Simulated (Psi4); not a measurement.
## C2HF2: property calculation

- system: C2HF2, multiplicity 2, SMILES F[C]=CF
- method: CASSCF/6-31G*, ROHF (Psi4 1.11)

The geometry comes from this level: PBE0-D4/def2-TZVP.

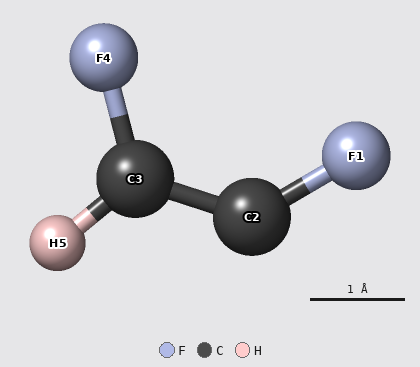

*The input geometry (ball-and-stick view, seen on its broad side; atoms are numbered from 1 in the order of the input).*

Bond lengths as drawn: C–C 1.31 Å, C–F 1.29 to 1.34 Å and C–H 1.08 Å.

## Key numbers

```csv
quantity,value
outcome,converged
total energy,−275.116125 hartree
SCF energy,−275.060628 hartree
CASSCF energy,−275.116125 hartree
correlation energy,−0.055497 hartree
basis functions,58
hardware,"1 thread of Intel Xeon @ 2.90GHz (Ice Lake), 64 GiB of memory available, shared host"
wall time,7.5 s
peak memory,0.2 GiB
```

## Remarks

The record of the run, not the program, notes: active space taken by orbital order; may be a local solution.

## The input (input.dat)
```
memory 1.6 GB

molecule m {
  0 2
  F     -1.049400     0.476000    -1.486200
  C     -0.104000    -0.180300    -0.893200
  C      0.314100    -0.175100     0.351300
  F     -0.242000     0.599600     1.294700
  H      1.131100    -0.793900     0.692000
  symmetry c1
}

set {
  basis 6-31G*
  reference rohf
  puream true
  scf_type df
  restricted_docc [12]
  active [7]
  mcscf_type df
  mcscf_maxiter 80
  mcscf_r_convergence 0.0001
  mcscf_e_convergence 1e-06
  nat_orbs true
  maxiter 150
}

E, wfn = energy("casscf", return_wfn=True)
oeprop(wfn, "DIPOLE", "QUADRUPOLE", "MULLIKEN_CHARGES", "LOWDIN_CHARGES")
print_variables()
```

Launched with:
```bash
psi4 input.dat output.dat -n 1
```

## What the program printed
```
Psi4 1.11 release

   => Loading Basis Set <=

    Name: 6-31G*
    Role: ORBITAL
    Keyword: BASIS

         ---------------------------------------------------------
                                   SCF
                             ROHF Reference
                        1 Threads,   1525 MiB Core
         ---------------------------------------------------------

  ==> Geometry <==

    Molecular point group: c1
    Full point group: C1

    Geometry (in Angstrom), charge = 0, multiplicity = 2:

       Center              X                  Y                   Z               Mass
    ------------   -----------------  -----------------  -----------------  -----------------
         F           -0.718100752618     0.232053327866    -1.336312934877    18.998403162730
         C            0.227299247382    -0.424246672134    -0.743312934877    12.000000000000
         C            0.645399247382    -0.419046672134     0.501187065123    12.000000000000
         F            0.089299247382     0.355653327866     1.444587065123    18.998403162730
         H            1.462399247382    -1.037846672134     0.841887065123     1.007825032230

  Running in c1 symmetry.

  Rotational constants: A =      0.89566  B =      0.18401  C =      0.15265 [cm^-1]
  Rotational constants: A =  26851.12464  B =   5516.59573  C =   4576.37418 [MHz]
  Nuclear repulsion =  105.172287960064480

  Charge       = 0
  Multiplicity = 2
  Electrons    = 31
  Nalpha       = 16
  Nbeta        = 15

  ==> Algorithm <==

  SCF Algorithm Type is DF.
  DIIS enabled.
  MOM disabled.
  Fractional occupation disabled.
  Guess Type is SAD.
  Energy threshold   = 1.00e-08
  Density threshold  = 1.00e-08
  Integral threshold = 1.00e-12

  ==> Primary Basis <==

  Basis Set: 6-31G*
    Blend: 6-31G*
    Number of shells: 26
    Number of basis functions: 58
    Number of Cartesian functions: 62
    Spherical Harmonics?: true
    Max angular momentum: 2

   => Loading Basis Set <=

    Name: (6-31G* AUX)
    Role: JKFIT
    Keyword: DF_BASIS_SCF

  ==> Integral Setup <==

  DFHelper Memory: AOs need 0.009 GiB; user supplied 1.118 GiB.
  SCF_SUBTYPE=INCORE selected. In-core MEM_DF algorithm will be used.
  Using in-core AOs.

  ==> MemDFJK: Density-Fitted J/K Matrices <==

    J tasked:                   Yes
    K tasked:                   Yes
    wK tasked:                   No
    Memory [MiB]:              1144
    Algorithm:                 Core
    Schwarz Cutoff:           1E-12
    Mask sparsity (%):       0.6540
    Fitting Condition:        1E-10

   => Auxiliary Basis Set <=

  Basis Set: (6-31G* AUX)
    Blend: CC-PVDZ-JKFIT
    Number of shells: 105
    Number of basis functions: 303
    Number of Cartesian functions: 349
    Spherical Harmonics?: true
    Max angular momentum: 3

  Minimum eigenvalue in the overlap matrix is 4.7785088336E-03.
  Reciprocal condition number of the overlap matrix is 1.1943008334E-03.
    Using symmetric orthogonalization.

  ==> Pre-Iterations <==

  SCF Guess: Superposition of Atomic Densities via on-the-fly atomic UHF (no occupation information).

   -------------------------
    Irrep   Nso     Nmo
   -------------------------
     A         58      58
   -------------------------
    Total      58      58
   -------------------------

  ==> Iterations <==

                           Total Energy        Delta E     RMS |[F,P]|

   @DF-ROHF iter SAD:  -274.33018051824041   -2.74330e+02   0.00000e+00
   @DF-ROHF iter   1:  -275.00379260272513   -6.73612e-01   4.00083e-03 DIIS
   @DF-ROHF iter   2:  -275.05068002854580   -4.68874e-02   1.82640e-03 DIIS
   @DF-ROHF iter   3:  -275.05928065699965   -8.60063e-03   6.29254e-04 DIIS
   @DF-ROHF iter   4:  -275.06054467911690   -1.26402e-03   1.19319e-04 DIIS
   @DF-ROHF iter   5:  -275.06061937081864   -7.46917e-05   4.41641e-05 DIIS
   @DF-ROHF iter   6:  -275.06062636336452   -6.99255e-06   1.62348e-05 DIIS
   @DF-ROHF iter   7:  -275.06062757377919   -1.21041e-06   3.49244e-06 DIIS
   @DF-ROHF iter   8:  -275.06062766343013   -8.96509e-08   7.17869e-07 DIIS
   @DF-ROHF iter   9:  -275.06062766597262   -2.54249e-09   2.81790e-07 DIIS
   @DF-ROHF iter  10:  -275.06062766634165   -3.69027e-10   8.63003e-08 DIIS
   @DF-ROHF iter  11:  -275.06062766638178   -4.01315e-11   1.95876e-08 DIIS
   @DF-ROHF iter  12:  -275.06062766638513   -3.35376e-12   4.84053e-09 DIIS
  Energy and wave function converged.

  ==> Post-Iterations <==

    Orbital Energies [Eh]
    ---------------------

    Doubly Occupied:

       1A    -26.352243     2A    -26.313329     3A    -11.355837
       4A    -11.336708     5A     -1.675234     6A     -1.627375
       7A     -1.055848     8A     -0.853351     9A     -0.769529
      10A     -0.738405    11A     -0.732725    12A     -0.701570
      13A     -0.689252    14A     -0.594952    15A     -0.388285

    Singly Occupied:

      16A     -0.188722

    Virtual:

      17A      0.196801    18A      0.260111    19A      0.297362
      20A      0.491894    21A      0.544662    22A      0.704204
      23A      0.713894    24A      0.760443    25A      0.783548
      26A      0.831611    27A      0.893404    28A      0.968963
      29A      1.111018    30A      1.247852    31A      1.473231
      32A      1.482077    33A      1.524035    34A      1.572669
      35A      1.631225    36A      1.631732    37A      1.681011
      38A      1.715136    39A      1.840881    40A      1.860388
      41A      2.004388    42A      2.065996    43A      2.093137
      44A      2.163684    45A      2.163871    46A      2.188912
      47A      2.214639    48A      2.344910    49A      2.418178
      50A      2.568841    51A      2.630761    52A      2.671547
      53A      2.803014    54A      3.036155    55A      3.044860
      56A      3.293687    57A      3.373761    58A      3.607598

    Final Occupation by Irrep:
              A
    DOCC [    15 ]
    SOCC [     1 ]
    NA   [    16 ]
    NB   [    15 ]

  @DF-ROHF Final Energy:  -275.06062766638513

   => Energetics <=

    Nuclear Repulsion Energy =            105.1722879600644802
    One-Electron Energy =                -589.5955526754828497
    Two-Electron Energy =                 209.3626370490332533
    Total Energy =                       -275.0606276663851304

Computation Completed

Properties will be evaluated at   0.000000,   0.000000,   0.000000 [a0]

Properties computed using the SCF density matrix

 Multipole Moments:

 ------------------------------------------------------------------------------------
     Multipole            Electronic (a.u.)      Nuclear  (a.u.)        Total (a.u.)
 ------------------------------------------------------------------------------------

 L = 1.  Multiply by 2.5417464519 to convert [e a0] to [Debye]
 Dipole X            :         -1.4519754            1.9641372            0.5121618
 Dipole Y            :          1.0438314           -1.5273652           -0.4835338
 Dipole Z            :         -0.7914212            0.6871026           -0.1043186
 Magnitude           :                                                    0.7120372

 ------------------------------------------------------------------------------------

	total time  =          0 seconds =       0.00 minutes
  Constructing Basis Sets for MCSCF...

   => Loading Basis Set <=

    Name: (6-31G* AUX)
    Role: JKFIT
    Keyword: DF_BASIS_SCF

         ---------------------------------------------------------
                Multi-Configurational Self-Consistent Field
                            (a 'D E T C I' module)

         ---------------------------------------------------------

Warning: iopen=0,opentype!=closed. Making iopen=1

   ==> Parameters <==

    EX LEVEL       =        7      H0 BLOCKSIZE  =     1000
    VAL EX LEVEL   =        0      H0 GUESS SIZE =     1000
    H0COUPLINGSIZE =        0      H0 COUPLING   =       NO
    MAXITER        =       12      NUM PRINT     =       20
    NUM ROOTS      =        1      ICORE         =        1
    PRINT LVL      =        1      FCI           =      YES
    R CONV         = 1.00e-07      MIXED         =      YES
    E CONV         = 1.00e-06      MIXED4        =      YES
    R4S            =       NO      REPL OTF      =       NO
    DIAG METHOD    =      SEM      FOLLOW ROOT   =        0
    PRECONDITIONER = DAVIDSON      UPDATE        = DAVIDSON
    S              =   0.5000      Ms0           =       NO
    GUESS VECTOR   =  H0BLOCK      OPENTYPE      = HIGHSPIN
    COLLAPSE SIZE  =        1      HD AVG        = EVANGELISTI
    MAX NUM VECS   =       13      REF SYM       =     AUTO
    IOPEN        =      YES

    EX ALLOW       =  1  1  1  1  1  1  1
    STATE AVERAGE  =  0(1.00)

   ==> CI Orbital and Space information <==

   ------------------------------------
               Space    Total     A
   ------------------------------------
                 Nso       58    58
                 Nmo       58    58
               Ndocc       15    15
               Nsocc        1     1
   ------------------------------------
               MCSCF Spaces
   ------------------------------------
         Frozen DOCC        0     0
     Restricted DOCC       12    12
              Active        7     7
     Restricted UOCC       39    39
         Frozen UOCC        0     0
   ------------------------------------

   ==> Setting up CI strings <==

    There are 35 alpha and 35 beta strings
    The CI space requires 1225 (1.22E+03) determinants and 1 blocks

   ==> Setting up DF-MCSCF integrals <==

  DFHelper Memory: AOs need 0.009 GiB; user supplied 1.192 GiB.
  SCF_SUBTYPE=INCORE selected. In-core MEM_DF algorithm will be used.
  Using in-core AOs.

  ==> MemDFJK: Density-Fitted J/K Matrices <==

    J tasked:                   Yes
    K tasked:                   Yes
    wK tasked:                   No
    Memory [MiB]:              1220
    Algorithm:                 Core
    Schwarz Cutoff:           1E-12
    Mask sparsity (%):       0.6540
    Fitting Condition:        1E-10

   => Auxiliary Basis Set <=

  Basis Set: (6-31G* AUX)
    Blend: CC-PVDZ-JKFIT
    Number of shells: 105
    Number of basis functions: 303
    Number of Cartesian functions: 349
    Spherical Harmonics?: true
    Max angular momentum: 3

  DFHelper Memory: AOs need 0.009 GiB; user supplied 1.192 GiB.
  SCF_SUBTYPE=INCORE selected. In-core MEM_DF algorithm will be used.
  Using in-core AOs.

   ==> Starting DF-MCSCF iterations <==

           Iter         Total Energy       Delta E   Orb RMS    CI RMS  NCI NORB
   @DF-MCSCF  1:   -275.084856570393   -2.4229e-02  2.73e-03  8.53e-07    6    1  Initial CI
      Warning! Maxstep = 0.65, scaling to 0.50
   @DF-MCSCF  2:   -275.104656340454   -1.9800e-02  2.47e-03  1.88e-06    9    1  TS
   @DF-MCSCF  3:   -275.113612416911   -8.9561e-03  1.30e-03  8.21e-07   10    1  TS
   @DF-MCSCF  4:   -275.115109973919   -1.4976e-03  5.79e-04  3.18e-07   10    1  TS, DIIS
   @DF-MCSCF  5:   -275.115531529692   -4.2156e-04  3.01e-04  4.06e-07    9    1  TS, DIIS
   @DF-MCSCF  6:   -275.115760066465   -2.2854e-04  1.98e-04  1.76e-07    9    1  TS, DIIS
   @DF-MCSCF  7:   -275.115953625871   -1.9356e-04  1.12e-04  1.07e-07   10    1  TS, DIIS
   @DF-MCSCF  8:   -275.116093461503   -1.3984e-04  8.18e-05  7.59e-08   10    1  TS, DIIS
   @DF-MCSCF  9:   -275.116198356181   -1.0489e-04  7.70e-05  6.41e-08   10    1  TS, DIIS
   @DF-MCSCF 10:   -275.116253411569   -5.5055e-05  7.93e-05  4.33e-08   10    1  TS, DIIS
   @DF-MCSCF 11:   -275.116174145211    7.9266e-05  6.99e-05  3.93e-08   11    1  TS, DIIS
   @DF-MCSCF 12:   -275.116125518533    4.8627e-05  5.70e-05  5.41e-08   11    1  TS, DIIS
   @DF-MCSCF 13:   -275.116124969906    5.4863e-07  4.71e-05  2.99e-08   12    1  TS, DIIS

          @DF-MCSCF has converged!

   @DF-MCSCF Final Energy: -275.116124969905741

   Computing CI Natural Orbitals

   ==> Starting CI iterations <==

    H0 Block Eigenvalue = -275.11611904

    Simultaneous Expansion Method (Block Davidson Method)
    Using 1 initial trial vectors

     Iter   Root       Total Energy       Delta E      C RMS

   @CI  0:     0   -275.116119036119   -1.1853E+01   4.5561E-03
   @CI  1:     0   -275.116124828763   -5.7926E-06   6.5213E-04
   @CI  2:     0   -275.116124961306   -1.3254E-07   1.2922E-04 c

   ==> Energetics <==

    SCF energy =         -275.060627666385130
    Total MCSCF energy = -275.116124969905741

   ==> MCSCF root 0 information <==

    MCSCF Root 0 energy =  -275.116124961306127

   Active Space Natural occupation numbers:

         A   1.999679         A   1.979690         A   1.908448
         A   0.997735         A   0.091981         A   0.018484
         A   0.003984

   The 20 most important determinants:

    *   1    0.967774  (    0,    0)  13AX 14AX 15AX 16AA
    *   2    0.189457  (    2,    4)  13AX 14AX 16AA 17AX
    *   3    0.093334  (    1,    1)  13AX 14AX 15AA 16AB 17AA
    *   4    0.085648  (    7,   11)  13AX 15AX 16AA 18AX
    *   5    0.046989  (    0,    4)  13AX 14AX 15AA 16AA 17AB
    *   6    0.046345  (    2,    0)  13AX 14AX 15AB 16AA 17AA
    *   7    0.037744  (   15,    4)  13AX 14AX 15AA 17AB 19AA
    *   8   -0.027690  (    7,    4)  13AX 14AB 15AA 16AA 17AB 18AA
    *   9   -0.027051  (    2,   11)  13AX 14AA 15AB 16AA 17AA 18AB
    *  10    0.026763  (   19,    0)  13AX 14AX 15AB 17AA 19AA
    *  11   -0.023211  (    3,   10)  13AX 14AB 15AA 16AA 17AA 18AB
    *  12    0.018956  (   17,   21)  13AX 15AX 16AA 19AX
    *  13   -0.018682  (    6,    5)  13AX 14AA 15AB 16AA 17AB 18AA
    *  14    0.018409  (   12,   16)  13AX 16AA 17AX 18AX
    *  15    0.013539  (    3,    5)  13AX 15AX 16AA 17AX
    *  16    0.012989  (   17,    4)  13AX 14AB 15AA 16AA 17AB 19AA
    *  17    0.012661  (    2,   21)  13AX 14AA 15AB 16AA 17AA 19AB
    *  18    0.010980  (    1,   20)  13AX 14AX 15AA 17AA 19AB
    *  19    0.010268  (   16,   20)  13AX 14AX 16AA 19AX
    *  20   -0.009775  (    2,    2)  13AX 14AA 15AB 16AX 17AA

Properties will be evaluated at   0.000000,   0.000000,   0.000000 [a0]

Properties computed using the CASSCF density matrix

 Multipole Moments:

 ------------------------------------------------------------------------------------
     Multipole            Electronic (a.u.)      Nuclear  (a.u.)        Total (a.u.)
 ------------------------------------------------------------------------------------

 L = 1.  Multiply by 2.5417464519 to convert [e a0] to [Debye]
 Dipole X            :         -1.4251679            1.9641372            0.5389694
 Dipole Y            :          1.0263793           -1.5273652           -0.5009859
 Dipole Z            :         -0.7701362            0.6871026           -0.0830336
 Magnitude           :                                                    0.7405197

 ------------------------------------------------------------------------------------

Properties will be evaluated at   0.000000,   0.000000,   0.000000 [a0]
OEProp: No title given, name of density matrix used for the following properties is 'T'

 Multipole Moments:

 ------------------------------------------------------------------------------------
     Multipole            Electronic (a.u.)      Nuclear  (a.u.)        Total (a.u.)
 ------------------------------------------------------------------------------------

 L = 1.  Multiply by 2.5417464519 to convert [e a0] to [Debye]
 Dipole X            :         -1.4251679            1.9641372            0.5389694
 Dipole Y            :          1.0263793           -1.5273652           -0.5009859
 Dipole Z            :         -0.7701362            0.6871026           -0.0830336
 Magnitude           :                                                    0.7405197

 L = 2.  Multiply by 1.3450342976 to convert [e a0^2] to [Debye ang]
 Quadrupole XX       :        -49.1368434           34.4987353          -14.6381081
 Quadrupole XY       :         16.8562276          -17.6158813           -0.7596538
 Quadrupole XZ       :        -42.4893568           42.6946279            0.2052710
 Quadrupole YY       :        -32.3245882           17.2613852          -15.0632030
 Quadrupole YZ       :         -6.2336610            5.6826387           -0.5510222
 Quadrupole ZZ       :       -161.0125435          144.2141171          -16.7984264
 Traceless XX        :         31.6878150          -30.8260106            0.8618044
 Traceless YY        :         48.5000702          -48.0633607            0.4367095
 Traceless ZZ        :        -80.1878852           78.8893713           -1.2985139

 ------------------------------------------------------------------------------------
  Mulliken Charges: (a.u.)
   Center  Symbol    Alpha    Beta     Spin     Total
       1     F     4.70274  4.65299  0.04975 -0.35573
       2     C     3.32473  2.30972  1.01501  0.36555
       3     C     2.84963  2.93074 -0.08111  0.21963
       4     F     4.71029  4.70029  0.01000 -0.41057
       5     H     0.41262  0.40626  0.00635  0.18112

   Total alpha = 16.00000, Total beta = 15.00000, Total charge = -0.00000

  Lowdin Charges: (a.u.)
   Center  Symbol    Alpha    Beta     Spin     Total
       1     F     4.58874  4.50923  0.07952 -0.09797
       2     C     3.40098  2.47213  0.92885  0.12690
       3     C     2.98955  3.01492 -0.02536 -0.00447
       4     F     4.59044  4.57860  0.01185 -0.16904
       5     H     0.43028  0.42513  0.00515  0.14458

  Total alpha = 16.00000, Total beta = 15.00000, Total charge = -0.00000

  Variable Map:
  ----------------------------------------------------------------------------
  "CI CORRELATION ENERGY"        =>      -0.055497294921
  "CI ROOT 0 CORRELATION ENERGY" =>      -0.055497294921
  "CI ROOT 0 TOTAL ENERGY"       =>    -275.116124961306
  "CI TOTAL ENERGY"              =>    -275.116124961306
  "CURRENT CORRELATION ENERGY"   =>      -0.055497294921
  "CURRENT ENERGY"               =>    -275.116124961306
  "CURRENT REFERENCE ENERGY"     =>    -275.060627666385
  "DD SOLVATION ENERGY"          =>       0.000000000000
  "DETCI AVG DVEC NORM"          =>       0.000129220105
  "FCI CORRELATION ENERGY"       =>      -0.055497294921
  "FCI TOTAL ENERGY"             =>    -275.116124961306
  "HF KINETIC ENERGY"            =>     274.953350160114
  "HF POTENTIAL ENERGY"          =>    -550.013977826499
  "HF TOTAL ENERGY"              =>    -275.060627666385
  "HF VIRIAL RATIO"              =>       2.000390166209
  "MCSCF TOTAL ENERGY"           =>    -275.116124961306
  "NUCLEAR REPULSION ENERGY"     =>     105.172287960064
  "ONE-ELECTRON ENERGY"          =>    -589.595552675483
  "PCM POLARIZATION ENERGY"      =>       0.000000000000
  "PE ENERGY"                    =>       0.000000000000
  "SCF ITERATION ENERGY"         =>    -275.060627666385
  "SCF ITERATIONS"               =>      12.000000000000
  "SCF TOTAL ENERGY"             =>    -275.060627666385
  "TWO-ELECTRON ENERGY"          =>     209.362637049033

  Array Variable Map:
  ----------------------------------------------------------------------------
  "CASSCF DIPOLE"                =>       0.538969356564 ... -0.083033587390 1 by 3
  "CURRENT DIPOLE"               =>       0.512161812058 ... -0.104318598246 1 by 3
  "DIPOLE"                       =>       0.538969356564 ... -0.083033587390 1 by 3
  "QUADRUPOLE"                   =>     -14.638108068451 ... -16.798426367547 1 by 6
  "SCF DIPOLE"                   =>       0.512161812058 ... -0.104318598246 1 by 3
  "SCF TOTAL ENERGIES"           =>    -274.330180518240 ... -275.060627666385 1 by 13

    Psi4 run time: 0:00:06.22
```
